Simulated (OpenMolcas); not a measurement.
Multiconfigurational calculation, with input and output: V⁴⁺ complex

System: V⁴⁺ with 6 ligands (F; octahedron, 2 Å), neutralised by 6 outer point charges of +0.33 e, whose field is part of the energies.
Method: state-averaged SS-CASPT2, IPEA shift 0.25, imaginary shift 0.1 hartree, closed shells 3s 3p of the metal and the valence shells of the ligands correlated, active space 1 electron in the shell 3d, basis ANO-RCC-VTZP on the metal and ANO-RCC-VDZP on the ligands, DKH2 scalar Hamiltonian, spin-orbit coupling by RASSI with atomic mean-field integrals (OpenMolcas).

**Input file**
```
&GATEWAY
Coord
7

V 0.0 0.0 0.0
F 2.000000 0.000000 0.000000
F 0.000000 2.000000 0.000000
F -2.000000 0.000000 0.000000
F 0.000000 -2.000000 0.000000
F 0.000000 0.000000 2.000000
F 0.000000 0.000000 -2.000000
Basis=V.ANO-RCC-VTZP,F.ANO-RCC-VDZP
Group=XYZ
NoMove
AngMom=0.0 0.0 0.0
AMFI
RICD
XField
3 Angstrom 0
4.400000 0.000000 0.000000 0.333333
0.000000 4.400000 0.000000 0.333333
0.000000 0.000000 4.400000 0.333333
&SEWARD
&RASSCF
FileOrb=start.orb
Symmetry=1
Spin=2
nActEl=1 0 0
Inactive=18 21
Ras2=5 0
CIRoot=5 5 1
SDav=5
CIMx=300
Iter=150 100
PrWF=0.3
OrbListing=Nothing
MaxOrb=0
LevShft=1.0
>>> COPY $Project.JobIph JOB001
&RASSI
NrOfJobIphs=1 5
1 2 3 4 5
IphNames
JOB001
EJob
SpinOrbit
DIPRint=1.0
SOCoupling=1000.0
Subsets=2
Property=9
'ANGMOM' 1 'ANGMOM' 2 'ANGMOM' 3 'MLTPL  1' 1 'MLTPL  1' 2 'MLTPL  1' 3
'AMFI' 1 'AMFI' 2 'AMFI' 3
SOProperty=3
'ANGMOM' 1 'ANGMOM' 2 'ANGMOM' 3
>>> COPY JOB001 $Project.JobIph
&CASPT2
Multistate=5 1 2 3 4 5
NoMult
Frozen=5 6
IPEA=0.25
Imaginary=0.1
MaxIter=60
WThr=0.0 0.3 0.05
PrWF=0.5
NoMix
```

The file start.orb holds starting orbitals from an earlier step. A driver script formed the levels outside the program, from RASSI's spin-orbit matrix and the CASPT2 energies (for multi-state variants, the effective Hamiltonian), averaged over the components of each term or state. The log and the time are those of the CASPT2 step.

Hardware: 1 thread of Arm Neoverse V2, 24 GiB of memory available, shared host.

Run as:
```bash
OMP_NUM_THREADS=1 MOLCAS_MEM=2457 MOLCAS_PROJECT=a pymolcas a.inp > a.log  # once for each step of the input, in one work folder
```

**The program's output (extracts)**
```
--- CASPT2 ---
Orbital specifications:
      -----------------------

      Symmetry species                           1   2
                                                ag  au
      Frozen orbitals                            5   6
      Inactive orbitals                         13  15
      Active orbitals                            5   0
      Secondary orbitals                        49  50
      Deleted orbitals                           0   0
      Number of basis functions                 72  71
Type of calculation                        SS-CASPT2
      Fock operator                              state-specific
      IPEA shift                                 0.25
      Real shift                                 0.00
      Imaginary shift                            0.10
      The input orbitals will be transformed to quasi-canonical
Reference energy:       -1546.2178196811
      E2 (Non-variational):      -1.7371915970
      Shift correction:          -0.0015019469
      E2 (Variational):          -1.7386935439
      Total energy:           -1547.9565132250
      Residual norm:              0.0000005111
      Reference weight:           0.69322
      Contributions to the CASPT2 correlation energy
      Active & Virtual Only:          0.0000000004
      One Inactive Excited:          -0.0747251841
      Two Inactive Excited:          -1.6624664133
Reference energy:       -1546.2178196811
      E2 (Non-variational):      -1.7371914367
      Shift correction:          -0.0015019464
      E2 (Variational):          -1.7386933831
      Total energy:           -1547.9565130642
      Residual norm:              0.0000005111
      Reference weight:           0.69322
      Contributions to the CASPT2 correlation energy
      Active & Virtual Only:          0.0000000004
      One Inactive Excited:          -0.0747250268
      Two Inactive Excited:          -1.6624664103
::    CASPT2 Root  1     Total energy:  -1547.95651323
::    CASPT2 Root  2     Total energy:  -1547.95651306
::    CASPT2 Root  3     Total energy:  -1547.95651310
::    CASPT2 Root  4     Total energy:  -1547.87483584
::    CASPT2 Root  5     Total energy:  -1547.87478002
```

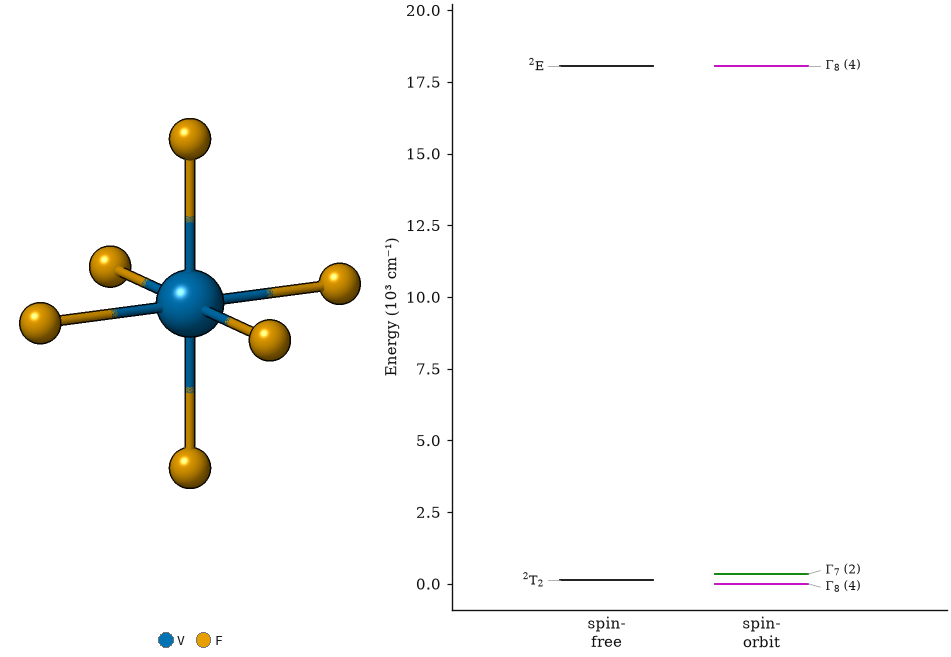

**Figure 1.** V⁴⁺ (3d) with 6 ligands, F⁻, at 2 Å (arrangement: octahedron, Oh), neutralised by outer point charges of +0.33 e, and its levels. Labels give the representation in O, Td, D4 or D3 as the site allows (double group for half-integer spin) where it could be assigned and, in brackets, the degeneracy; spin-free states, where drawn, share the zero of the spin-orbit levels. The ground level is Γ₈, 4-fold degenerate, 100 % from states of spin multiplicity 2. The next level lies at 336 cm⁻¹ (Γ₇). The lowest spin-free state is ²T₂; of the same spin there follows at 17,900 cm⁻¹ (²E) above it. A ligand-field fit to the spin-free states gives |10Dq| = 17,900 cm⁻¹.

**Results in brief**

```
                                 quantity                value
                                  outcome            converged
      energy of the lowest spin-free term  −1547.95651 hartree
    energy of the lowest spin-orbit level  −1547.95703 hartree
                CASPT2 correlation energy      −1.7387 hartree
largest spread among components of a term            12.3 cm⁻¹
                  lowest reference weight                0.693
                                wall time                 14 s
                              peak memory              0.2 GiB
```

**Remarks**

To bear in mind: covalent bonds, ligand orbitals missing from the active space; distances are set from ionic radii, not optimised.
